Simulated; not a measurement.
## Geometry relaxation of B₃₂N₃₁ (part 1 of 3)

System: B₃₂N₃₁ (defect cell, 63 atoms in the cell).
Method: DFT, PBEsol, PAW, plane waves.

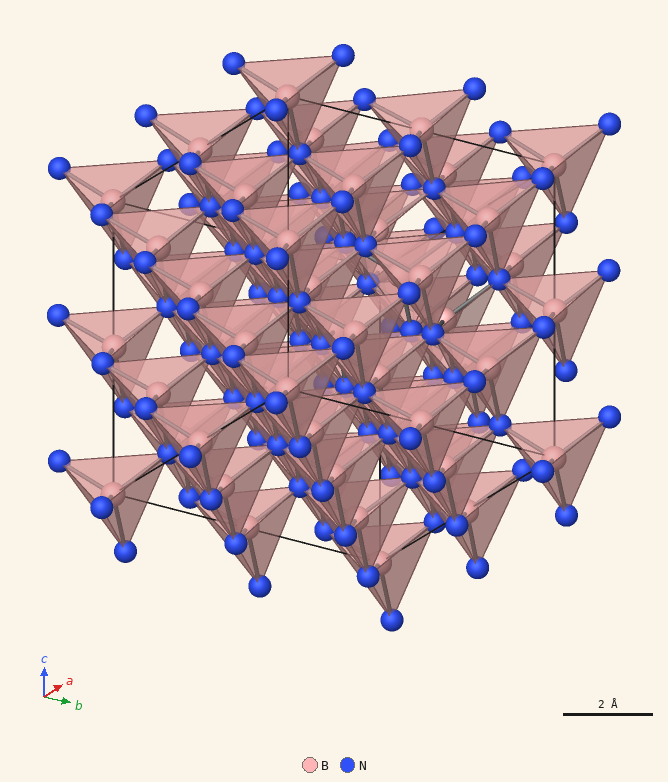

*The input geometry (polyhedral view of the cell of the calculation, seen at an oblique angle; polyhedra are completed across the faces of the cell). An atom can appear more than once, as a periodic image.*

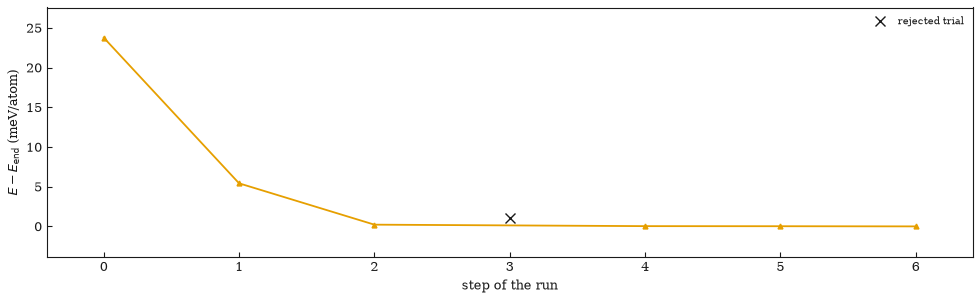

*Progress of the relaxation, step by step (the first geometry is step 0 here and step 1 in the log).*

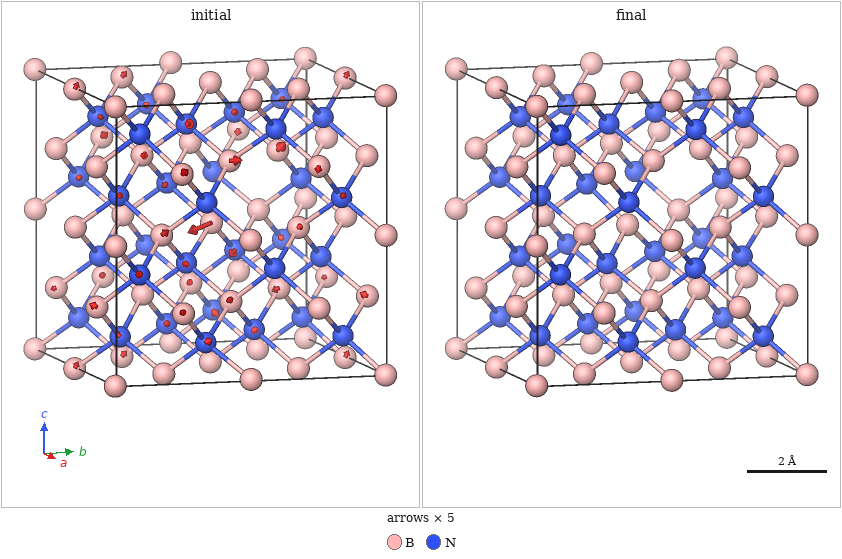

*Before (left) and after (right) the relaxation, at one scale (ball-and-stick view of the cell of the calculation (origin shifted), seen slightly off an axis). The red arrows give the displacements, magnified 5 times.*

The atom that moves furthest is B8 (0.16 Å). By element the largest moves are B 0.16 Å, N 0.07 Å. The cell stays as it was. Among the contacts that change: B24–N55 1.617 → 1.532 Å, B32–N63 1.612 → 1.531 Å, B14–N52 1.497 → 1.566 Å, B8–N41 1.602 → 1.533 Å. Among the angles that change: B8–N50–B19 110.9° → 105.2°, N41–B8–N50 108.7° → 113.2°, N44–B25–N52 105.2° → 109.7°. The energy falls by 23.8 meV per atom in 6 geometry steps. Largest force component: 2.2 eV/Å at the start, 0.024 eV/Å at the end. The line search rejected the trial step at point 3 (counted from 0) and went back. (Atoms are counted from 1 in the order of the input.)

These pictures come from the run below.

### Input
```yaml
crystal:
  lattice:
    - [7.211591, 0.000000, 0.000000]
    - [0.000000, 7.211591, 0.000000]
    - [0.000000, 0.000000, 7.211591]
  atoms:
    - { symbol: B, position: [0.998050, 0.999771, 0.998256] }
    - { symbol: B, position: [0.004111, 0.999639, 0.499241] }
    - { symbol: B, position: [0.999971, 0.501661, 0.002912] }
    - { symbol: B, position: [0.995348, 0.501061, 0.500432] }
    - { symbol: B, position: [0.500063, 0.997775, 0.994663] }
    - { symbol: B, position: [0.503910, 0.999068, 0.501268] }
    - { symbol: B, position: [0.499745, 0.499237, 0.999178] }
    - { symbol: B, position: [0.503387, 0.502729, 0.497441], spin: 0.25 }
    - { symbol: B, position: [0.248179, 0.247176, 0.994582] }
    - { symbol: B, position: [0.249067, 0.250275, 0.501506] }
    - { symbol: B, position: [0.251612, 0.747826, 0.002276] }
    - { symbol: B, position: [0.249360, 0.751776, 0.500468] }
    - { symbol: B, position: [0.750128, 0.252824, 0.999385] }
    - { symbol: B, position: [0.749311, 0.245416, 0.495825] }
    - { symbol: B, position: [0.749896, 0.750802, 0.998346] }
    - { symbol: B, position: [0.748728, 0.751233, 0.503414], spin: 0.25 }
    - { symbol: B, position: [0.250793, 0.003883, 0.251288] }
    - { symbol: B, position: [0.253491, 0.002749, 0.749076] }
    - { symbol: B, position: [0.245985, 0.502804, 0.246608] }
    - { symbol: B, position: [0.251418, 0.499139, 0.751361] }
    - { symbol: B, position: [0.749090, 0.006116, 0.247932] }
    - { symbol: B, position: [0.748698, 0.004098, 0.749923] }
    - { symbol: B, position: [0.752963, 0.500270, 0.248986] }
    - { symbol: B, position: [0.746159, 0.497584, 0.751353], spin: 0.25 }
    - { symbol: B, position: [0.003713, 0.250426, 0.248244] }
    - { symbol: B, position: [0.002928, 0.245862, 0.747302] }
    - { symbol: B, position: [0.998626, 0.753017, 0.247421] }
    - { symbol: B, position: [0.997847, 0.752655, 0.754961] }
    - { symbol: B, position: [0.498197, 0.249783, 0.250972] }
    - { symbol: B, position: [0.502139, 0.246310, 0.749087] }
    - { symbol: B, position: [0.502068, 0.753476, 0.253772] }
    - { symbol: B, position: [0.496457, 0.749839, 0.745885], spin: 0.25 }
    - { symbol: N, position: [0.127388, 0.123712, 0.122286] }
    - { symbol: N, position: [0.119976, 0.125201, 0.625619] }
    - { symbol: N, position: [0.118692, 0.622551, 0.128706] }
    - { symbol: N, position: [0.123711, 0.622059, 0.624605] }
    - { symbol: N, position: [0.627034, 0.128280, 0.120564] }
    - { symbol: N, position: [0.627785, 0.122553, 0.625132] }
    - { symbol: N, position: [0.629802, 0.623206, 0.127599] }
    - { symbol: N, position: [0.370377, 0.376238, 0.123078] }
    - { symbol: N, position: [0.374891, 0.376162, 0.627238] }
    - { symbol: N, position: [0.375325, 0.876174, 0.127603] }
    - { symbol: N, position: [0.377204, 0.871423, 0.624872] }
    - { symbol: N, position: [0.869441, 0.372756, 0.122344] }
    - { symbol: N, position: [0.871872, 0.375782, 0.623076] }
    - { symbol: N, position: [0.875045, 0.878509, 0.127537] }
    - { symbol: N, position: [0.878111, 0.872421, 0.623071] }
    - { symbol: N, position: [0.373126, 0.127734, 0.375057] }
    - { symbol: N, position: [0.374962, 0.120916, 0.876237] }
    - { symbol: N, position: [0.378652, 0.626337, 0.378142] }
    - { symbol: N, position: [0.374225, 0.625516, 0.871068] }
    - { symbol: N, position: [0.869692, 0.128282, 0.373905] }
    - { symbol: N, position: [0.873727, 0.127615, 0.878507] }
    - { symbol: N, position: [0.875411, 0.625732, 0.378600] }
    - { symbol: N, position: [0.875336, 0.630710, 0.877212] }
    - { symbol: N, position: [0.121727, 0.374926, 0.371342] }
    - { symbol: N, position: [0.121282, 0.379781, 0.876274] }
    - { symbol: N, position: [0.124172, 0.878487, 0.371956] }
    - { symbol: N, position: [0.128024, 0.871945, 0.877001] }
    - { symbol: N, position: [0.628064, 0.373030, 0.375181] }
    - { symbol: N, position: [0.630599, 0.371976, 0.872774] }
    - { symbol: N, position: [0.624333, 0.871372, 0.377649] }
    - { symbol: N, position: [0.625101, 0.879118, 0.875069] }
  symmetry: { detect: false }
kpoints:
  mp_grid: { grid: [1, 1, 1], shift: [0.25, 0.25, 0.25] }
hamiltonian:
  xc: pbesol
magnetization:
  spin_polarized: true
scf:
  occupations: { method: fermi_dirac, width: 0.01 }
relax:
  f_tol: 0.03
  max_steps: 80
  escape_saddle: false
  adjacent_minimum: "off"
output:
  forces: true
  eigenvalues: true
  populations: true
```

Launch command:
```bash
dft run in.yaml --threads 4 --pin off --max-ram 61750MiB --runs-dir r --events-out ev --progress --plain --backend cuda --devices 0, --max-vram 37GiB
```

### Output
```
Pseudopotentials: kind: paw
Functional definition: PBEsol
  exchange = pbesol_x
  correlation = pbesol_c
Crystal: 63 atoms, lattice volume = 375.054 Å³
Basis set: ecut = 420 eV, 7249 PW (Γ), exchange–correlation on 100×100×100 points (8 copies of the dense FFT grid, shifted against one another)
Bands: 189, of which v1, the nominal top of the filled ones, is band 126 counted from 1 (125 counted from 0)
Symmetry: 1 space group operations
k-points: 1
Non-local potential: B, projectors of the file, l = 0: 2, l = 1: 2, l = 2: 1
Non-local potential: N, projectors of the file, l = 0: 2, l = 1: 2, l = 2: 1
PAW form: soft (Blöchl's): semilocal exchange-correlation on the pseudo side does not see the compensation charge
PAW frozen core: B, regenerated for the run's functional, and the local potential with it (the file was generated under x = pbe(κ = 0.804, μ = 0.2195149727645171), c = pbe(β = 0.06672455060314922))
PAW frozen core: N, regenerated for the run's functional, and the local potential with it (the file was generated under x = pbe(κ = 0.804, μ = 0.2195149727645171), c = pbe(β = 0.06672455060314922))
PAW one-centre angular grid: B, 110 points (default); XC on 64 Gauss nodes
PAW one-centre angular grid: N, 110 points (default); XC on 64 Gauss nodes
Initial density: superposition of atomic densities (chi_scale 0.1, normalization cell, long waves kept (reshape's long-wave potential 0.16 eV rms))
Starting moments: Σ|m| = 1 μB on 4 of 63 sites
Initial wavefunctions: pseudopotential atomic-orbital guess
Functional: x = pbesol(κ = 0.804, μ = 0.12345679012345678), c = pbesol(β = 0.046)
SCF iter   1: F=—  HF=-16714.678805 eV  |F-HF|=—  |Δ(HF+E_count)|=         —  Δρ=6.94e-2 (↑6.94e-2 ↓6.92e-2)  dr2=5.77e1  dr2_m=9.90e-2  M=1.000 μB ∫|m|=1.055 μB  β_m=0.30  ethr=3.10e-3  ⟨swp⟩=6.0  Hψ=1541  notcnv=0  defer=97
preconditioner: auto → Resta (q_TF=auto, 2.552 Å⁻¹)  ε∞=3.9  [insulator: Δε(μ)=0.217 eV  Ē_g=17.916 eV  σ=0.010 eV  W_gap=1.00  n_scr=92 (ndim 8)  ℏωp=30.4 eV  f_vac=0.000  D(μ)=0.00/eV (n_scr^D=0)  ε∞_Penn≈3.9]
spin=Collinear: Resta preconditioning applied to the charge; magnetization (m = ρ↑ − ρ↓) channel mixes plain (no charge-response kernel on spin).
SCF iter   2: F=—  HF=-16702.131364 eV  |F-HF|=—  |Δ(HF+E_count)|=    1.25e1  Δρ=4.37e-2 (↑4.37e-2 ↓4.36e-2)  dr2=2.13e1  dr2_m=5.71e-2  M=1.000 μB ∫|m|=1.056 μB  β_m=0.30  ethr=3.10e-3  ⟨swp⟩=2.0  Hψ=664  notcnv=0  defer=110
SCF iter   3: F=—  HF=-16695.734473 eV  |F-HF|=—  |Δ(HF+E_count)|=    6.40e0  Δρ=1.90e-2 (↑1.88e-2 ↓1.90e-2)  dr2=3.05e0  dr2_m=2.02e-2  M=1.000 μB ∫|m|=1.040 μB  β_m=0.30  ethr=3.10e-3  ⟨swp⟩=2.0  Hψ=536  notcnv=0  defer=110
SCF iter   4: F=—  HF=-16694.912215 eV  |F-HF|=—  |Δ(HF+E_count)|=   8.22e-1  Δρ=4.25e-3 (↑4.25e-3 ↓3.11e-3)  dr2=8.06e-2  dr2_m=2.10e-2  M=1.000 μB ∫|m|=1.060 μB  β_m=0.30  ethr=1.22e-3  ⟨swp⟩=3.0  Hψ=704  notcnv=0  defer=110
SCF iter   5: F=—  HF=-16694.934017 eV  |F-HF|=—  |Δ(HF+E_count)|=   2.18e-2  Δρ=3.09e-3 (↑3.09e-3 ↓2.40e-3)  dr2=3.22e-2  dr2_m=1.18e-2  M=1.000 μB ∫|m|=1.064 μB  β_m=0.30  ethr=3.21e-5  ⟨swp⟩=2.5  Hψ=288  notcnv=0  defer=110
SCF iter   6: F=—  HF=-16694.953533 eV  |F-HF|=—  |Δ(HF+E_count)|=   1.95e-2  Δρ=1.66e-3 (↑1.66e-3 ↓1.53e-3)  dr2=6.40e-3  dr2_m=6.06e-3  M=1.000 μB ∫|m|=1.065 μB  β_m=0.30  ethr=1.28e-5  ⟨swp⟩=3.5  Hψ=480  notcnv=0  defer=110
SCF iter   7: F=—  HF=-16694.962031 eV  |F-HF|=—  |Δ(HF+E_count)|=   8.50e-3  Δρ=1.49e-3 (↑1.49e-3 ↓1.04e-3)  dr2=7.26e-3  dr2_m=4.41e-3  M=1.000 μB ∫|m|=1.070 μB  β_m=0.30  ethr=2.55e-6  ⟨swp⟩=3.0  Hψ=478  notcnv=0  defer=110
SCF iter   8: F=—  HF=-16694.964850 eV  |F-HF|=—  |Δ(HF+E_count)|=   2.82e-3  Δρ=8.42e-4 (↑8.42e-4 ↓8.14e-4)  dr2=1.96e-4  dr2_m=2.31e-3  M=1.000 μB ∫|m|=1.073 μB  β_m=0.30  ethr=2.55e-6  ⟨swp⟩=3.0  Hψ=503  notcnv=0  defer=110
SCF iter   9: F=—  HF=-16694.966864 eV  |F-HF|=—  |Δ(HF+E_count)|=   2.01e-3  Δρ=6.35e-4 (↑6.35e-4 ↓6.29e-4)  dr2=3.53e-5  dr2_m=1.36e-3  M=1.000 μB ∫|m|=1.076 μB  β_m=0.30  ethr=7.80e-8  ⟨swp⟩=3.0  Hψ=580  notcnv=0  defer=110
Mixer restart at iter 9: flushing history
spin-set hold released at iteration 9 (site moments contracting): the magnetisation degrees of freedom join the quasi-Newton model from the next iteration; the mixer history was flushed
SCF iter  10: F=—  HF=-16694.968088 eV  |F-HF|=—  |Δ(HF+E_count)|=   1.22e-3  Δρ=4.97e-4 (↑4.97e-4 ↓4.87e-4)  dr2=2.21e-5  dr2_m=8.26e-4  M=1.000 μB ∫|m|=1.079 μB  β_m=0.62  ethr=8.96e-9  ⟨swp⟩=16.0  Hψ=2478  notcnv=0
SCF iter  11: F=—  HF=-16694.969939 eV  |F-HF|=—  |Δ(HF+E_count)|=   1.85e-3  Δρ=4.56e-5 (↑4.56e-5 ↓4.54e-5)  dr2=6.73e-6  dr2_m=5.85e-6  M=1.000 μB ∫|m|=1.089 μB  β_m=0.76  ethr=8.80e-9  ⟨swp⟩=11.5  Hψ=1901  notcnv=0
SCF iter  12: F=—  HF=-16694.969948 eV  |F-HF|=—  |Δ(HF+E_count)|=   9.04e-6  Δρ=1.65e-5 (↑1.38e-5 ↓1.65e-5)  dr2=8.25e-7  dr2_m=5.92e-7  M=1.000 μB ∫|m|=1.090 μB  β_m=0.87  ethr=2.68e-9  ⟨swp⟩=6.0  Hψ=1261  notcnv=0
SCF iter  13: F=-16694.969949 eV  HF=-16694.969949 eV  |F-HF|=5.16e-8  |Δ(HF+E_count)|=   1.14e-6  Δρ=5.95e-6 (↑5.95e-6 ↓3.07e-6)  dr2=1.72e-7  dr2_m=4.81e-8  M=1.000 μB ∫|m|=1.090 μB  ethr=3.29e-10  ⟨swp⟩=4.5  Hψ=923  notcnv=0
SCF 1 converged in 13 iterations: F = -16694.969949 eV  dr2 = 1.72e-7
  greatest PAW one-centre occupation: 0.790 electrons in one spin orbital (limit 2), on the N atom at site 33 (counted from 0), in its partial waves of l = 0
relax step   1: F+E_penalty+E_count = -16694.96994887 eV  Δ(F+E_penalty+E_count) = +0.000e0 eV  max|allowed force component| = 2.216e0 eV/Å  Δτ_max = 0.0000 Å  (13 SCF iters, dr2 threshold 2.25e-5 eV, accepted)
Initial density: handed on by an earlier stage of this run
Starting moments: Σ|m| = 1 μB on 4 of 63 sites; this step starts from the density that it was given
Initial wavefunctions: those handed on with the density
iter 1 solved again at ethr=8.89e-5 eV; its pass at ethr=3.10e-3 eV (dr2=2.23e-1 eV) is discarded
SCF iter   1: F=—  HF=-16696.182183 eV  |F-HF|=—  |Δ(HF+E_count)|=         —  Δρ=4.68e-3 (↑4.68e-3 ↓4.45e-3)  dr2=2.24e-1  dr2_m=7.11e-3  M=1.000 μB ∫|m|=1.092 μB  β_m=0.30  ethr=8.89e-5  ⟨swp⟩=2.0  Hψ=1226  notcnv=0  defer=110
preconditioner: auto → Resta (q_TF=auto, 2.552 Å⁻¹)  ε∞=4.0  [insulator: Δε(μ)=0.609 eV  Ē_g=17.453 eV  σ=0.010 eV  W_gap=1.00  n_scr=92 (ndim 8)  ℏωp=30.4 eV  f_vac=0.000  D(μ)=0.00/eV (n_scr^D=0)  ε∞_Penn≈4.0]
spin=Collinear: Resta preconditioning applied to the charge; magnetization (m = ρ↑ − ρ↓) channel mixes plain (no charge-response kernel on spin).
SCF iter   2: F=—  HF=-16696.148451 eV  |F-HF|=—  |Δ(HF+E_count)|=   3.37e-2  Δρ=3.23e-3 (↑3.23e-3 ↓3.04e-3)  dr2=9.40e-2  dr2_m=3.80e-3  M=1.000 μB ∫|m|=1.093 μB  β_m=0.58  ethr=8.89e-5  ⟨swp⟩=2.0  Hψ=285  notcnv=0  defer=110
SCF iter   3: F=—  HF=-16696.125728 eV  |F-HF|=—  |Δ(HF+E_count)|=   2.27e-2  Δρ=5.31e-4 (↑5.31e-4 ↓5.02e-4)  dr2=2.00e-3  dr2_m=1.27e-4  M=1.000 μB ∫|m|=1.095 μB  β_m=0.61  ethr=3.74e-5  ⟨swp⟩=3.0  Hψ=490  notcnv=0  defer=110
SCF iter   4: F=—  HF=-16696.125508 eV  |F-HF|=—  |Δ(HF+E_count)|=   2.20e-4  Δρ=1.44e-4 (↑1.44e-4 ↓1.25e-4)  dr2=1.45e-4  dr2_m=1.08e-5  M=1.000 μB ∫|m|=1.096 μB  β_m=0.74  ethr=7.97e-7  ⟨swp⟩=2.0  Hψ=516  notcnv=0  defer=110
relax step   2: F+E_penalty+E_count = -16696.12551088 eV  Δ(F+E_penalty+E_count) = -1.156e0 eV  max|allowed force component| = 1.028e0 eV/Å  Δτ_max = 0.1139 Å  (6 SCF iters, dr2 threshold 1.00e-4 eV, accepted)
preconditioner: auto → Resta (q_TF=auto, 2.552 Å⁻¹)  ε∞=4.0  [insulator: Δε(μ)=0.845 eV  Ē_g=17.459 eV  σ=0.010 eV  W_gap=1.00  n_scr=92 (ndim 8)  ℏωp=30.4 eV  f_vac=0.000  D(μ)=0.00/eV (n_scr^D=0)  ε∞_Penn≈4.0]
spin=Collinear: Resta preconditioning applied to the charge; magnetization (m = ρ↑ − ρ↓) channel mixes plain (no charge-response kernel on spin).
relax step   3: F+E_penalty+E_count = -16696.45360345 eV  Δ(F+E_penalty+E_count) = -3.281e-1 eV  max|allowed force component| = 2.497e-1 eV/Å  Δτ_max = 0.0540 Å  (6 SCF iters, dr2 threshold 6.61e-5 eV, accepted)
preconditioner: auto → Resta (q_TF=auto, 2.552 Å⁻¹)  ε∞=4.0  [insulator: Δε(μ)=0.650 eV  Ē_g=17.447 eV  σ=0.010 eV  W_gap=1.00  n_scr=92 (ndim 8)  ℏωp=30.4 eV  f_vac=0.000  D(μ)=0.00/eV (n_scr^D=0)  ε∞_Penn≈4.0]
spin=Collinear: Resta preconditioning applied to the charge; magnetization (m = ρ↑ − ρ↓) channel mixes plain (no charge-response kernel on spin).
relax step   4: F+E_penalty+E_count = -16696.39778598 eV  Δ(F+E_penalty+E_count) = +5.582e-2 eV  max|allowed force component| = 5.356e-1 eV/Å  Δτ_max = 0.0628 Å  (7 SCF iters, dr2 threshold 3.90e-6 eV, rejected (line search))
preconditioner: auto → Resta (q_TF=auto, 2.552 Å⁻¹)  ε∞=4.0  [insulator: Δε(μ)=0.771 eV  Ē_g=17.451 eV  σ=0.010 eV  W_gap=1.00  n_scr=92 (ndim 8)  ℏωp=30.4 eV  f_vac=0.000  D(μ)=0.00/eV (n_scr^D=0)  ε∞_Penn≈4.0]
spin=Collinear: Resta preconditioning applied to the charge; magnetization (m = ρ↑ − ρ↓) channel mixes plain (no charge-response kernel on spin).
relax step   5: F+E_penalty+E_count = -16696.46532331 eV  Δ(F+E_penalty+E_count) = -1.172e-2 eV  max|allowed force component| = 6.089e-2 eV/Å  Δτ_max = 0.0170 Å  (8 SCF iters, accepted)
preconditioner: auto → Resta (q_TF=auto, 2.552 Å⁻¹)  ε∞=4.0  [insulator: Δε(μ)=0.818 eV  Ē_g=17.448 eV  σ=0.010 eV  W_gap=1.00  n_scr=92 (ndim 8)  ℏωp=30.4 eV  f_vac=0.000  D(μ)=0.00/eV (n_scr^D=0)  ε∞_Penn≈4.0]
spin=Collinear: Resta preconditioning applied to the charge; magnetization (m = ρ↑ − ρ↓) channel mixes plain (no charge-response kernel on spin).
SCF iter   4: F=—  HF=-16696.466019 eV  |F-HF|=—  |Δ(HF+E_count)|=   5.57e-4  Δρ=1.01e-5 (↑1.01e-5 ↓8.09e-6)  dr2=3.60e-7  dr2_m=1.76e-7  M=1.000 μB ∫|m|=1.086 μB  β_m=0.82  ethr=2.71e-9  ⟨swp⟩=2.5  Hψ=511  notcnv=0  defer=110
iter 5 did not close the SCF: its close was put off for a magnetic moment that had not settled (scf_convergence_deferred on its scf_iter line)
SCF iter   5: F=-16696.466020 eV  HF=-16696.466020 eV  |F-HF|=1.60e-8  |Δ(HF+E_count)|=   4.22e-7  Δρ=2.98e-6 (↑2.35e-6 ↓2.98e-6)  dr2=2.81e-8  dr2_m=1.63e-8  M=1.000 μB ∫|m|=1.086 μB  β_m=0.89  ethr=3.98e-11  ⟨swp⟩=11.0  Hψ=1715  notcnv=0
iter 6 did not close the SCF: its close was put off for a magnetic moment that had not settled (scf_convergence_deferred on its scf_iter line)
SCF iter   6: F=-16696.466020 eV  HF=-16696.466020 eV  |F-HF|=9.50e-10  |Δ(HF+E_count)|=   4.48e-8  Δρ=8.28e-7 (↑8.28e-7 ↓6.12e-7)  dr2=2.04e-9  dr2_m=1.42e-9  M=1.000 μB ∫|m|=1.086 μB  β_m=0.94  ethr=1.12e-11  ⟨swp⟩=1.0  Hψ=900  notcnv=0
SCF iter   7: F=-16696.466020 eV  HF=-16696.466020 eV  |F-HF|=4.73e-11  |Δ(HF+E_count)|=   3.45e-9  Δρ=2.42e-7 (↑2.42e-7 ↓2.01e-7)  dr2=2.66e-10  dr2_m=9.29e-11  M=1.000 μB ∫|m|=1.086 μB  ethr=1.00e-12  ⟨swp⟩=1.0  Hψ=906  notcnv=0
SCF 6 converged in 7 iterations: F = -16696.466020 eV  dr2 = 2.66e-10
  greatest PAW one-centre occupation: 0.788 electrons in one spin orbital (limit 2), on the N atom at site 36 (counted from 0), in its partial waves of l = 0
relax step   6: F+E_penalty+E_count = -16696.46601962 eV  Δ(F+E_penalty+E_count) = -6.963e-4 eV  max|allowed force component| = 4.491e-2 eV/Å  Δτ_max = 0.0037 Å  (7 SCF iters, accepted)
```

Cost: the PBEsol relaxation behind this (63 atoms in its input) needed 22 s (wall time) on one NVIDIA H100 GPU, with 4 threads of AMD EPYC 7R13. The host was shared, and the program was a development build.
